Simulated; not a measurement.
# One shape, several levels: ZnHCl (SMILES [Cl][ZnH])

We compute a comparison of 6 runs (UHF/STO-3G, B2PLYP/STO-3G, B3LYP/STO-3G, PBE/STO-3G, PBE0/STO-3G, UMP2/STO-3G) of ZnHCl. 

The results are computed with an electronic-structure code.

93 further runs of the same task are left out: 50 that didn't finish, 43 set aside as unsound or not needed.

### Step 1. The system as given

The species is ZnHCl (3 atoms), meant as a singlet with charge 0. SMILES: `[Cl][ZnH]`. The Zn2–Cl1 distance was set to 3.153 Å, away from the relaxed value. At this shape a bond of the SMILES string is far longer than usual.

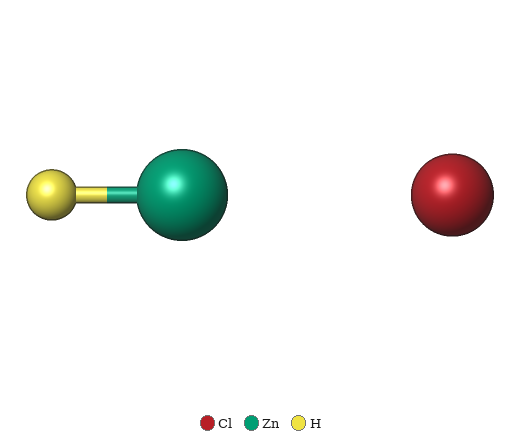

Viewed from a chosen angle; chlorine red, zinc teal, hydrogen yellow.

### Step 2. A single-point energy at UHF/STO-3G (run 1)

File molecule.yaml:

```yaml
crystal:
  periodic: [false, false, false]
  atoms:
    - {symbol: Cl, position_ang: [2.516876, -0.908109, 1.267463]}
    - {symbol: Zn, position_ang: [-0.168900, 0.036300, -0.087800]}
    - {symbol: H, position_ang: [-1.463600, 0.492300, -0.741100]}
basis:
  gaussian:
    orbitals: STO-3G
magnetization:
  spin_polarized: true
  initial_magnetization: 0
hamiltonian:
  xc: hf
accuracy: high
```

Run with:

```
$ dft run molecule.yaml --threads 1 --pin off --max-ram 2610MiB --events-out events.jsonl --progress --plain --runs-dir runs
```

The program printed:

```text
Warning: RAYON_NUM_THREADS=1 ignored (pool sized by the plan → 1); use --threads N
[... 34 lines left out ...]
Total energy: -60206.44156262 eV, -2212.5459180346 hartree
```

Run time: 11 s. Hardware: 1 thread of Arm Neoverse V1, shared host; peak memory 0.091 GiB.

### Step 3. The energy at B2PLYP/STO-3G (run 2)

molecule.yaml: that of step 2 with these lines changed.

```diff
@@ -9,7 +9,6 @@
     orbitals: STO-3G
-magnetization:
-  spin_polarized: true
-  initial_magnetization: 0
+accuracy: high
 hamiltonian:
-  xc: hf
-accuracy: high
+  xc: {name: B2PLYP}
+correlation:
+  frozen_orbitals: {Cl: 5, H: 0, Zn: 5}
```

Run with:

```
$ dft run molecule.yaml --threads 1 --pin off --max-ram 2610MiB --events-out events.jsonl --progress --plain --runs-dir runs
```

The program printed, cut to the lines that bear on the results:

```text
Warning: RAYON_NUM_THREADS=1 ignored (pool sized by the plan → 1); use --threads N
Functional definition: B2PLYP
  name "B2PLYP"
[...]
377 factors; integrals over basis functions are off by at most 1.5e-8 eV
[...]
mean field -60238.84883289 eV, -2213.7368632505 hartree, gradient 3.2e-8 eV, S^2 0.000000; 6 other end points of the search recorded, 0 dependent functions left out; unrestricted orbitals would lower it
10 core orbitals not correlated: weight in the atoms' cores, before any rotation towards them, 1.000 or more for the frozen orbitals, at most 0.000 for the correlated occupied ones
reference -60238.84885073 eV, -2213.7368639060 hartree; 14, 14 occupied and 4, 4 virtual orbitals, 377 factors
second order -5.11479564 eV of doubles, -0.00000000 eV of singles
Total energy: -60240.22984555 eV, -2213.7876145297 hartree
```

Run time: 5.7 s. Hardware: 1 thread of Arm Neoverse V1, shared host; peak memory 0.11 GiB.

Runs 3 to 5 aren't shown in full; the table further down has their settings and results.

### Step 4. A single-point energy at UMP2/STO-3G (run 6)

File in.yaml:

```yaml
crystal:
  periodic: [false, false, false]
  atoms:
    - {symbol: Cl, position_ang: [2.516876, -0.908109, 1.267463]}
    - {symbol: Zn, position_ang: [-0.168900, 0.036300, -0.087800]}
    - {symbol: H, position_ang: [-1.463600, 0.492300, -0.741100]}
basis:
  gaussian:
    orbitals: STO-3G
correlation:
  method: mp2
  frozen_orbitals: {Cl: 5, H: 0, Zn: 5}
magnetization:
  spin_polarized: true
  initial_magnetization: 0
accuracy: high
```

Run with:

```
$ dft run in.yaml --threads 1 --pin off --max-ram 2610MiB --events-out events.jsonl --progress --plain --runs-dir runs
```

The program printed:

```text
Warning: RAYON_NUM_THREADS=1 ignored (pool sized by the plan → 1); use --threads N
[... 33 lines left out ...]
10 core orbitals not correlated: weight in the atoms' cores, before any rotation towards them, 1.000 or more for the frozen orbitals, at most 0.000 for the correlated occupied ones
[... 2 lines left out ...]
Total energy: -60207.04639910 eV, -2212.5681453651 hartree
```

Run time: 15 s. Hardware: 1 thread of Arm Neoverse V1, shared host; peak memory 0.095 GiB.

### Step 5. The series

| run | level | frozen core orbitals | energy (Eh) | wall time |
| --- | --- | --- | --- | --- |
| 1 | UHF/STO-3G | – | -2212.545918 | 11 s |
| 2 | B2PLYP/STO-3G | 10 | -2213.787615 | 5.7 s |
| 3 | B3LYP/STO-3G | – | -2214.263734 | 9.6 s |
| 4 | PBE/STO-3G | – | -2213.759566 | 16 s |
| 5 | PBE0/STO-3G | – | -2213.916159 | 16 s |
| 6 | UMP2/STO-3G | 10 | -2212.568145 | 15 s |

### Step 6. Results

```
                                           quantity           value
                                run 6: total energy  -2212.56815 Eh
run 6: correlation energy (10 core orbitals frozen)       -22.2 mEh
           run 6: ⟨S²⟩ of the reference determinant           1.998
```

Totals of different functionals can't be ranked against each other. In run 2 the log says that unrestricted orbitals would lower the reference, so the values rest on an unstable closed-shell determinant (other closed-shell runs at this shape may share the fault). In runs 1, 2, 3, 4, 5, 6 the basis is minimal, so the values are rough. Spin contamination of the reference: run 1 ⟨S²⟩ = 2.00, run 6 ⟨S²⟩ = 2.00. Where it is this large, the reference is a mixture of spin states, and values that rest on it are in doubt. All runs together took 73 s, the longest 16 s.
